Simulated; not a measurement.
# λ, α²F and ρ(T) of Ni(100) film of 3 layers

Aim: how strongly do electrons couple to phonons in Ni(100) film of 3 layers, and what resistivity does that give?

Calculated with an electronic-structure code; DFT PBE, scalar-relativistic, plane waves, PAW; PAW set soft_1.

## Step 1: The starting structure

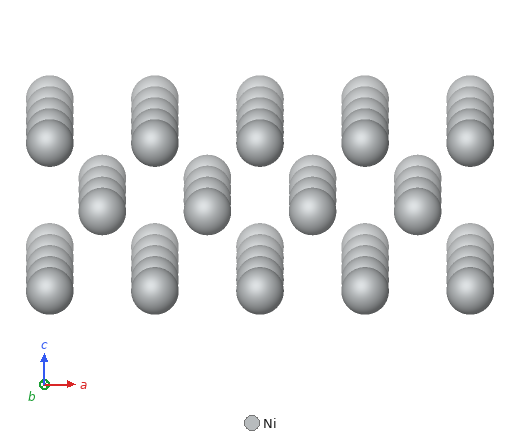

The starting structure, seen nearly edge on (nickel light grey). 4×4×1 cells are drawn. Some periodic images of atoms are drawn too.

The cell holds 3 atoms: 3 Ni. Cell: a = 2.489 Å, b = 2.489 Å, c = 14.520 Å, α = 90.0°, β = 90.0°, γ = 90.0°. It derives from Ni. Vacuum lies along c.

## Step 2: Relaxing cell and atoms

The structure is brought to rest under this functional.

Input file input.yaml:

```yaml
crystal:
  lattice:
    - [2.48902, 0.0, 0.0]
    - [0.0, 2.48902, 0.0]
    - [0.0, 0.0, 14.52]
  atoms:
    - { symbol: Ni, position: [0.0, 0.0, 0.37878788], spin: 0.88 }
    - { symbol: Ni, position: [0.5, 0.5, 0.5], spin: 0.82 }
    - { symbol: Ni, position: [0.0, 0.0, 0.62121212], spin: 0.88 }
  periodic: [true, true, false]
kpoints:
  mp_grid: { grid: [12, 12, 1] }
hamiltonian:
  xc: pbe
  pseudopotentials: { kind: paw, paw: { folder: soft_1 } }
scf:
  occupations: { method: gaussian, width: 0.1 }
output:
  forces: true
  stress: true
  eigenvalues: true
  populations: true
  write_density: true
  write_potential: true
  elf: true
  volumetric_format: npy
magnetization:
  spin_polarized: true
relax:
  adjacent_minimum: "off"
  f_tol: 0.005
  max_steps: 80
  cell: { stress_2d_tol: 0.02 }
```

The run is started by

```
$ dft run input.yaml --threads 8 --pin off --max-ram 20480MiB --backend cpu --events-out ev --progress --plain --runs-dir out
```

Numbers of over 12 decimals in the logs are rounded to 6 here.

The program printed:

```text
Warning: crystal.periodic: the lattice vector that does not repeat stood 0.000° off the slab's normal, 14.520 Å along it as the deck builds it. The run solves the slab on a vector along the normal, 30.840 Å long, with every atom where it was (on the deck's vector they left 11.00 Å outside them, and the widest stretch free of ions among them is 1.76 Å). A fractional position that the run reports is one of the run's ce [...]
crystal.periodic: the lattice vector that does not repeat stood 0.000° off the slab's normal, 14.520 Å along it as the deck builds it. The run solves the slab on a vector along the normal, 30.840 Å long, with every atom where it was (on the deck's vector they left 11.00 Å outside them, and the widest stretch free of ions among them is 1.76 Å). A fractional position that the run reports is one of the run's cell, which [...]
Engine: dft, aarch64-unknown-linux-gnu
Pseudopotentials: kind: paw
Pseudopotential: Ni, paw, valence charge 18, recommended cutoff 420 eV (normal), soft_1/Ni.paw
Functional definition: PBE
  parameter kappa = 0.804
  parameter beta = 0.066725
  exchange = pbe_x(kappa = kappa, mu = beta*pi^2/3)
  correlation = pbe_c(beta = beta)
Crystal: 3 atoms, lattice volume = 191.061 Å³
Basis set: ecut = 420 eV, 3703 PW (Γ), exchange–correlation on 36×36×432 points (8 copies of the dense FFT grid, shifted against one another)
Bands: 34, of which v1, the nominal top of the filled ones, is band 27 counted from 1 (26 counted from 0)
Symmetry: 16 space group operations
Space group: P4/mmm (ITA 123), of the structure as read, at distance tolerance 5.8e-5 Å
Magnetic group: BNS 123.339 (UNI 999), of the structure as read, at distance tolerance 5.8e-5 Å
k-points: 28 of 144
Non-local potential: Ni, projectors of the file, l = 0: 3, l = 1: 2, l = 2: 3, l = 3: 1
PAW form: soft (Blöchl's): semilocal exchange-correlation on the pseudo side does not see the compensation charge
PAW one-centre angular grid: Ni, 590 points (default); XC on 64 Gauss nodes
Initial density: superposition of atomic densities (neutral atoms: chi_scale 0, normalization atom)
Starting moments: Σ|m| = 2.58 μB on 3 of 3 sites
Initial wavefunctions: pseudopotential atomic-orbital guess
Functional: x = pbe(κ = 0.804, μ = 0.219515), c = pbe(β = 0.066725)
SCF iter   1: F=—  HF=-17514.842095 eV  |F-HF|=—  |Δ(HF+E_count)|=         —  Δρ=1.51e-2 (↑1.03e-2 ↓1.51e-2)  dr2=2.99e0  dr2_m=1.44e-1  M=2.593 μB ∫|m|=2.703 μB  β_m=0.30  ethr=3.10e-3  ⟨swp⟩=16.5  Hψ=14450  notcnv=0
Mixer restart at iter 1: flushing history
preconditioner: auto → LDOS  [metal: Δε(μ)=0.012 eV  Ē_g=6.846 eV  σ=0.100 eV  W_gap=0.07  n_scr=20 (ndim 8)  ℏωp=14.7 eV  f_vac=0.760  D(μ)=5.38/eV (n_scr^D=22)]
spin=Collinear: LDOS preconditioning applied to the charge; magnetization (m = ρ↑ − ρ↓) channel mixes plain (no charge-response kernel on spin).
SCF iter   2: F=—  HF=-17515.341757 eV  |F-HF|=—  |Δ(HF+E_count)|=   5.00e-1  Δρ=1.07e-2 (↑1.07e-2 ↓4.67e-3)  dr2=5.32e-1  dr2_m=6.33e-2  M=2.526 μB ∫|m|=2.684 μB  β_m=0.36  ethr=3.10e-3  ⟨swp⟩=3.2  Hψ=3489  notcnv=0  defer=82
SCF iter   3: F=—  HF=-17516.554823 eV  |F-HF|=—  |Δ(HF+E_count)|=    1.21e0  Δρ=3.42e-3 (↑3.36e-3 ↓3.42e-3)  dr2=6.33e-2  dr2_m=1.24e-2  M=2.455 μB ∫|m|=2.660 μB  β_m=0.43  ethr=9.86e-4  ⟨swp⟩=3.9  Hψ=3934  notcnv=0  defer=82
SCF iter   4: F=—  HF=-17517.144088 eV  |F-HF|=—  |Δ(HF+E_count)|=         —  Δρ=4.66e-3 (↑1.67e-3 ↓4.66e-3)  dr2=4.37e-2  dr2_m=1.03e-2  M=2.276 μB ∫|m|=2.532 μB  β_m=0.43  ethr=1.17e-4  ⟨swp⟩=3.2  Hψ=4552  notcnv=0  defer=83
SCF iter   5: F=—  HF=-17517.322705 eV  |F-HF|=—  |Δ(HF+E_count)|=   1.79e-1  Δρ=3.73e-3 (↑1.29e-3 ↓3.73e-3)  dr2=1.97e-2  dr2_m=8.90e-3  M=2.236 μB ∫|m|=2.500 μB  β_m=0.60  ethr=8.09e-5  ⟨swp⟩=2.7  Hψ=3455  notcnv=0  defer=87
SCF iter   6: F=—  HF=-17517.423779 eV  |F-HF|=—  |Δ(HF+E_count)|=   1.01e-1  Δρ=1.27e-3 (↑3.95e-4 ↓1.27e-3)  dr2=1.31e-3  dr2_m=1.13e-3  M=2.188 μB ∫|m|=2.458 μB  β_m=0.66  ethr=3.65e-5  ⟨swp⟩=3.1  Hψ=4372  notcnv=0  defer=88
SCF iter   7: F=—  HF=-17517.422202 eV  |F-HF|=—  |Δ(HF+E_count)|=   1.58e-3  Δρ=5.03e-4 (↑4.60e-4 ↓5.03e-4)  dr2=6.61e-4  dr2_m=1.38e-4  M=2.178 μB ∫|m|=2.448 μB  β_m=0.83  ethr=2.43e-6  ⟨swp⟩=3.4  Hψ=4658  notcnv=0  defer=89
SCF iter   8: F=—  HF=-17517.424074 eV  |F-HF|=—  |Δ(HF+E_count)|=   1.87e-3  Δρ=4.03e-4 (↑1.53e-4 ↓4.03e-4)  dr2=2.93e-4  dr2_m=4.37e-5  M=2.184 μB ∫|m|=2.451 μB  β_m=0.80  ethr=1.22e-6  ⟨swp⟩=2.9  Hψ=4035  notcnv=0  defer=89
SCF iter   9: F=—  HF=-17517.424009 eV  |F-HF|=—  |Δ(HF+E_count)|=   6.49e-5  Δρ=1.25e-4 (↑4.45e-5 ↓1.25e-4)  dr2=2.02e-5  dr2_m=7.21e-6  M=2.185 μB ∫|m|=2.452 μB  β_m=0.90  ethr=5.42e-7  ⟨swp⟩=3.0  Hψ=3241  notcnv=0  defer=89
SCF iter  10: F=—  HF=-17517.424012 eV  |F-HF|=—  |Δ(HF+E_count)|=   3.00e-6  Δρ=1.76e-5 (↑1.76e-5 ↓1.38e-5)  dr2=1.37e-6  dr2_m=1.26e-7  M=2.185 μB ∫|m|=2.452 μB  β_m=0.94  ethr=3.75e-8  ⟨swp⟩=2.6  Hψ=3682  notcnv=0  defer=89
SCF iter  11: F=—  HF=-17517.424012 eV  |F-HF|=—  |Δ(HF+E_count)|=   2.08e-7  Δρ=7.47e-6 (↑4.89e-6 ↓7.47e-6)  dr2=3.51e-7  dr2_m=1.10e-8  M=2.186 μB ∫|m|=2.452 μB  β_m=0.80  ethr=2.53e-9  ⟨swp⟩=3.1  Hψ=3534  notcnv=0  defer=89
SCF iter  12: F=—  HF=-17517.424012 eV  |F-HF|=—  |Δ(HF+E_count)|=   1.09e-7  Δρ=9.18e-6 (↑4.67e-6 ↓9.18e-6)  dr2=2.61e-7  dr2_m=1.34e-8  M=2.186 μB ∫|m|=2.452 μB  β_m=0.60  ethr=6.49e-10  ⟨swp⟩=3.0  Hψ=3799  notcnv=0  defer=89
SCF iter  13: F=—  HF=-17517.424012 eV  |F-HF|=—  |Δ(HF+E_count)|=   4.90e-9  Δρ=3.52e-6 (↑1.46e-6 ↓3.52e-6)  dr2=4.48e-8  dr2_m=2.89e-9  M=2.186 μB ∫|m|=2.453 μB  β_m=0.64  ethr=4.84e-10  ⟨swp⟩=2.3  Hψ=2774  notcnv=0  defer=89
SCF iter  14: F=-17517.424012 eV  HF=-17517.424012 eV  |F-HF|=4.23e-9  |Δ(HF+E_count)|=   1.46e-8  Δρ=2.37e-6 (↑3.66e-7 ↓2.37e-6)  dr2=1.04e-8  dr2_m=2.79e-9  M=2.186 μB ∫|m|=2.453 μB  ethr=8.30e-11  ⟨swp⟩=21.8  Hψ=19710  notcnv=0
SCF 1 converged in 14 iterations: F = -17517.424012 eV  dr2 = 1.04e-8
  greatest PAW one-centre occupation: 1.001 electrons in one spin orbital (limit 2), on the Ni atom at site 2 (counted from 0), in its partial waves of l = 1
relax step   1: F+E_penalty+E_count = -17517.42401213 eV  Δ(F+E_penalty+E_count) = +0.000e0 eV  max|allowed force component| = 3.181e-1 eV/Å  Δτ_max = 0.0000 Å  P = -5.614 N/m  Ω = 191.061 Å³  fix = [c, alpha, beta]  reactions: c +0.000 N/m  (14 SCF iters, dr2 threshold 1.00e-7 eV, accepted)
Crystal: 3 atoms, lattice volume = 187.047 Å³
Basis set: ecut = 420 eV, 3543 PW (Γ), exchange–correlation on 36×36×432 points (8 copies of the dense FFT grid, shifted against one another)
[...]
relax step   7: F+E_penalty+E_count = -17517.48477538 eV  Δ(F+E_penalty+E_count) = +6.302e-6 eV  max|allowed force component| = 4.251e-5 eV/Å  Δτ_max = 0.0005 Å  P = +0.001 N/m  Ω = 180.489 Å³  energy of the carried Pulay correction = -8.482e-6 eV  fix = [c, alpha, beta]  reactions: c +0.000 N/m  (7 SCF iters, dr2 threshold 9.11e-10 eV, accepted)
iter 1 solved again at ethr=6.27e-7 eV; its pass at ethr=3.10e-3 eV (dr2=3.38e-4 eV) is discarded
SCF iter   1: F=—  HF=-17517.484707 eV  |F-HF|=—  |Δ(HF+E_count)|=         —  Δρ=1.47e-6 (↑1.29e-6 ↓1.47e-6)  dr2=6.64e-9  dr2_m=2.70e-11  M=2.106 μB ∫|m|=2.365 μB  β_m=0.65  ethr=6.27e-7  ⟨swp⟩=4.9  Hψ=20347  notcnv=0
eigensolver tolerance schedule: the retry pair's looser diagonalisation over-reported the residual by 50965.49 of it (diagonalisation noise at an unbounded share of the residual, at the tolerance the schedule requests for it); recorded, not acted on — ethr = c·dr2/N_el stays at c = 1.0e-1
preconditioner: auto → LDOS  [metal: Δε(μ)=0.029 eV  Ē_g=6.955 eV  σ=0.100 eV  W_gap=0.16  n_scr=14 (ndim 8)  ℏωp=15.1 eV  f_vac=0.768  D(μ)=4.94/eV (n_scr^D=20)]
spin=Collinear: LDOS preconditioning applied to the charge; magnetization (m = ρ↑ − ρ↓) channel mixes plain (no charge-response kernel on spin).
SCF iter   2: F=—  HF=-17517.484786 eV  |F-HF|=—  |Δ(HF+E_count)|=   7.89e-5  Δρ=1.63e-6 (↑1.63e-6 ↓1.63e-6)  dr2=1.09e-8  dr2_m=7.56e-11  M=2.106 μB ∫|m|=2.365 μB  β_m=0.30  ethr=1.23e-11  ⟨swp⟩=6.3  Hψ=7668  notcnv=0
SCF iter   3: F=—  HF=-17517.484786 eV  |F-HF|=—  |Δ(HF+E_count)|=   1.70e-9  Δρ=3.09e-7 (↑2.47e-7 ↓3.09e-7)  dr2=9.38e-10  dr2_m=5.91e-11  M=2.106 μB ∫|m|=2.365 μB  β_m=0.65  ethr=1.23e-11  ⟨swp⟩=3.4  Hψ=4256  notcnv=0
SCF iter   4: F=—  HF=-17517.484786 eV  |F-HF|=—  |Δ(HF+E_count)|=  2.55e-10  Δρ=5.20e-7 (↑5.20e-7 ↓4.01e-7)  dr2=9.51e-10  dr2_m=1.13e-11  M=2.106 μB ∫|m|=2.365 μB  β_m=0.66  ethr=1.74e-12  ⟨swp⟩=2.9  Hψ=4050  notcnv=0
SCF iter   5: F=—  HF=-17517.484786 eV  |F-HF|=—  |Δ(HF+E_count)|=   1.77e-9  Δρ=2.19e-7 (↑8.82e-8 ↓2.19e-7)  dr2=1.55e-10  dr2_m=1.38e-11  M=2.106 μB ∫|m|=2.365 μB  β_m=0.83  ethr=1.74e-12  ⟨swp⟩=2.9  Hψ=3497  notcnv=0
SCF iter   6: F=—  HF=-17517.484786 eV  |F-HF|=—  |Δ(HF+E_count)|=   3.03e-9  Δρ=1.39e-7 (↑1.25e-7 ↓1.39e-7)  dr2=1.94e-10  dr2_m=3.93e-12  M=2.106 μB ∫|m|=2.365 μB  β_m=0.83  ethr=1.00e-12  ⟨swp⟩=2.2  Hψ=2656  notcnv=0
SCF iter   7: F=—  HF=-17517.484786 eV  |F-HF|=—  |Δ(HF+E_count)|=  1.71e-10  Δρ=9.52e-8 (↑9.39e-8 ↓9.52e-8)  dr2=3.55e-11  dr2_m=1.20e-12  M=2.106 μB ∫|m|=2.365 μB  β_m=0.82  ethr=1.00e-12  ⟨swp⟩=1.6  Hψ=2241  notcnv=0
SCF iter   8: F=—  HF=-17517.484786 eV  |F-HF|=—  |Δ(HF+E_count)|=  4.73e-11  Δρ=4.62e-8 (↑4.23e-8 ↓4.62e-8)  dr2=6.71e-12  dr2_m=3.24e-13  M=2.106 μB ∫|m|=2.365 μB  β_m=0.91  ethr=1.00e-12  ⟨swp⟩=1.5  Hψ=2152  notcnv=0
SCF iter   9: F=—  HF=-17517.484786 eV  |F-HF|=—  |Δ(HF+E_count)|=  4.37e-11  Δρ=1.77e-8 (↑1.77e-8 ↓8.78e-9)  dr2=4.48e-13  dr2_m=1.27e-13  M=2.106 μB ∫|m|=2.365 μB  β_m=0.80  ethr=1.00e-12  ⟨swp⟩=1.3  Hψ=2087  notcnv=0
SCF iter  10: F=-17517.484786 eV  HF=-17517.484786 eV  |F-HF|=2.62e-10  |Δ(HF+E_count)|=  6.55e-11  Δρ=2.27e-8 (↑2.27e-8 ↓2.23e-8)  dr2=1.75e-12  dr2_m=1.33e-14  M=2.106 μB ∫|m|=2.365 μB  ethr=1.00e-12  ⟨swp⟩=11.6  Hψ=12622  notcnv=0
SCF 8 converged in 10 iterations: F = -17517.484786 eV  dr2 = 1.75e-12
relax step   8: F+E_penalty+E_count = -17517.48478582 eV  Δ(F+E_penalty+E_count) = -1.043e-5 eV  max|allowed force component| = 4.652e-5 eV/Å  Δτ_max = 0.0000 Å  P = +0.000 N/m  Ω = 180.489 Å³  fix = [c, alpha, beta]  reactions: c +0.000 N/m  stress off target by 3.70e-4 N/m on what of the cell is left free  SCF on the basis re-selected at this cell (its energy is not comparable with the rows above)  (10 SCF iters)
basis re-selected at this cell: Δ(F+E_penalty+E_count) = -1.043e-5 eV, ΔP = -0.001 N/m vs the last step (what re-selecting the basis moved, of the pressure what is left beyond the Pulay correction that the steps carried, after the strain that the cell walked since its last selection, with what the two solves' SCF thresholds leave and, on support functions, any second-order correction that the steps lacked; it is no m [...]
WARN: The output density's exchange-correlation potential varies sharply where the density is thin. Do not read a vacuum level from v_tot or v_xc, or from such a field of the output density. On a cell that repeats whose density bears no net charge and no dipole along the vacuum's axis use v_es (v_loc + v_h of the components); under efield.dipole_correction with no amplitude use v_es + v_field, which holds any externa [...]
SCF converged after 10 iterations
Magnetization: 2.1056 μB (28.0528 up, 25.9472 down)
Absolute magnetization: 2.3672 μB (∫|ρ↑−ρ↓|, with the PAW one-centre terms)
Spin contamination: 0.0285 ħ² per cell (⟨S²⟩ above its minimum at these occupations)
Per-site moments (μB) at R_I (Å): [(0.768023, 0.997913), (0.680230, 0.997913), (0.768023, 0.997913)]
Free energy (F): -17517.484786 eV
Harris-Foulkes:  -17517.484786 eV  (|F-HF|=2.62e-10)
Internal energy: -17517.460076 eV  (E = F + TS)
E sigma→0 (E₀):  -17517.472431 eV
Entropy (-TS):   -0.024709 eV (-8.236 meV/atom)
Fermi energy:    -4.984385 eV
--- Per-component energies (eV) ---
  E_band       = -2093.283429
  E_kinetic    = 1016.690095
  E_local      = -279057.692510  (includes V_loc(G=0)·N_el)
  E_nonlocal   = -348.307480
  E_hartree    = 139266.868409
  E_xc         = -335.975284
  E_vxc        = -433.237616  (∫ρ·V_xc dr)
  E_paw        = -4974.318605  (= ΣΔE_a)
  E_vpaw       = -1804.475786  (= ΣTr[D̂ρ^β])
  E_aug_tail   = 0.003205  (compensation charges beyond the density's cutoff)
  E_ewald      = 126915.272094
  E_smearing   = -0.024709  (= −TS)
  E_closure    = -0.000000  (closes the sum)
  Σ components = -17517.484786   (vs F -17517.484786, Δ=0.00e0)
--- Forces (eV/Å), atoms counted from 1 ---
  atom   1  Ni     0.00000000     0.00000000     0.00004652
  atom   2  Ni    -0.00000000     0.00000000     0.00000000
  atom   3  Ni     0.00000000     0.00000000    -0.00004652
  max |Σ_I F_I| component: 6.31e-30 eV/Å
--- 2D stress c σ (N/m, compression-positive) ---
        0.000370       0.000000       0.000000
        0.000000       0.000370       0.000000
        0.000000       0.000000       0.000000
  P = ½ c Tr σ = 0.0004 N/m
--- Band table (eV; the first three rows and the last of 56) ---
  k-point 0 ↑: bands = [... 23 lower, -6.1536, -6.0338, -5.6724, -5.6043, -5.5586, -5.5586, -5.5161, -3.7027, ... 3 higher]
  k-point 1 ↑: bands = [... 23 lower, -6.2705, -5.9766, -5.8521, -5.7687, -5.5675, -5.5206, -5.1987, -3.2453, ... 3 higher]
  k-point 2 ↑: bands = [... 23 lower, -6.3921, -6.1595, -5.9741, -5.9314, -5.6622, -5.5086, -4.5088, -2.2780, ... 3 higher]
  k-point 27 ↓: bands = [... 23 lower, -4.8841, -4.5009, -4.1707, -4.1703, -0.6725, -0.6725, 2.7066, 2.7066, ... 3 higher]
  ° read free of the cell's end (the report's vacuum.weakly_bound_levels)
--- Relaxed structure (6 steps of the walk, 6 accepted, 2 SCFs on fresh bases) ---
  F+E_penalty+E_count = -17517.48478582 eV   max|allowed force component| = 4.652e-5 eV/Å   (the final SCF, on the basis selected at the relaxed cell)
  cell:  # Å, volume = 180.4894 Å³
    - [2.419183, 0, 0.0]
    - [0, 2.419183, 0.0]
    - [0.0, 0.0, 30.8399999296]
  atoms:
    - { symbol: Ni, position: [0, 0, 0.178042] }
    - { symbol: Ni, position: [0.5, 0.5, 0.235409] }
    - { symbol: Ni, position: [0, 0, 0.292775] }
--- Löwdin populations: 3 sites ---
  site symbol       q [e]    m [muB]
     0     Ni     17.7995     0.7644
     1     Ni     17.7613     0.6674
     2     Ni     17.7995     0.7644
  spilling = 0.011847 (of n_electrons = 54.000000)
```

The job ended after 68 s (8 threads of Arm Neoverse N1, shared host; peak memory 0.85 GiB; 8.2 min of CPU time).

The steps of the relaxation:

```csv
step,energy less that of the first step (eV),largest force component (eV/Å),volume (Å³)
1,0.0000,0.3181,191.06
2,-0.0408,0.1383,187.05
3,-0.0617,0.0672,180.38
4,-0.0624,0.0174,180.36
5,-0.0624,0.0010,180.42
6*,-0.0608,0.0007,180.42
7,-0.0608,0.0000,180.49
8*,-0.0608,0.0000,180.49
```

Relaxation steps marked * repeat the geometry before them on a plane-wave basis chosen anew for their cell, so energy and pressure can jump there.

Forces are held to the 16 operations that the run works with; a distortion that breaks them can't arise in this run.

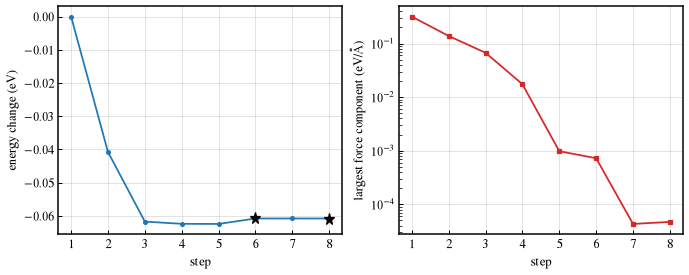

Energy and largest force along the relaxation. Stars mark steps on a basis chosen anew.

```csv
cell as run,before,after,change
a (Å),2.489,2.419,-2.8 %
b (Å),2.489,2.419,-2.8 %
```

The relaxed structure:

```xyz
3
Lattice="2.4192 0.0000 0.0000 0.0000 2.4192 0.0000 0.0000 0.0000 30.8400" Properties=species:S:1:pos:R:3
Ni    0.0000    0.0000    5.4908
Ni    1.2096    1.2096    7.2600
Ni    0.0000    0.0000    9.0292
```

This step gave:

| Property | Result |
| --- | --- |
| magnetization | 2.106 μB |
| absolute magnetization | 2.367 μB |
| site moments | 0.7680, 0.6802, 0.7680 μB |
| metallic on mesh | yes |
| gap on the k-mesh | 0 eV |

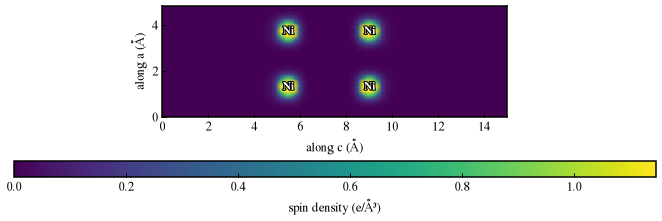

Spin density in the ca plane at fractional y = 0.000, with atoms of Ni within 0.2 Å of it. The map starts off the cell's origin, so that atoms lie inside it. The far vacuum is left out of the map.

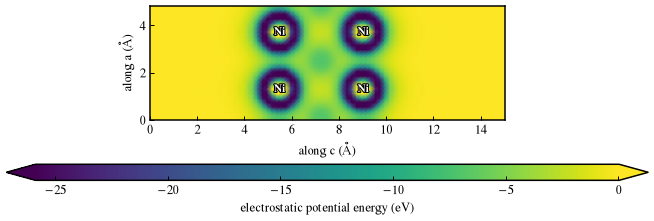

Electrostatic potential energy in the ca plane at fractional y = 0.000, with atoms of Ni within 0.2 Å of it. With pseudopotentials it is smooth inside the atoms' cores, unlike the true potential. The map starts off the cell's origin, so that atoms lie inside it. The far vacuum is left out of the map.

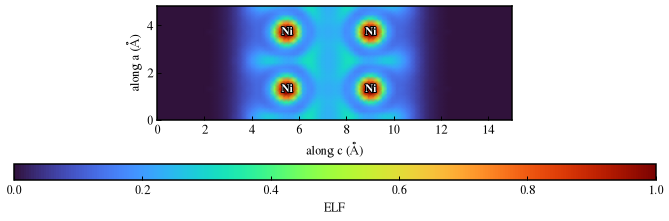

ELF in the ca plane at fractional y = 0.000, with atoms of Ni within 0.2 Å of it. It is the smooth field of the valence electrons, not physical close to the nuclei. The map starts off the cell's origin, so that atoms lie inside it. The far vacuum is left out of the map.

The relaxation ends with a largest force component of 4.7e-5 eV/Å.

(Continued in part 2 of 4.)

[Logs are printed without paths, hosts, clocks, repeated set-up lines and the standing remarks that a program may print on its own settings, such as how far it seeks lower states.]

[Hosts, paths, dates, database ids (printed as entryN), source tags and the programs' standing remarks are cut or masked in the printed files.]
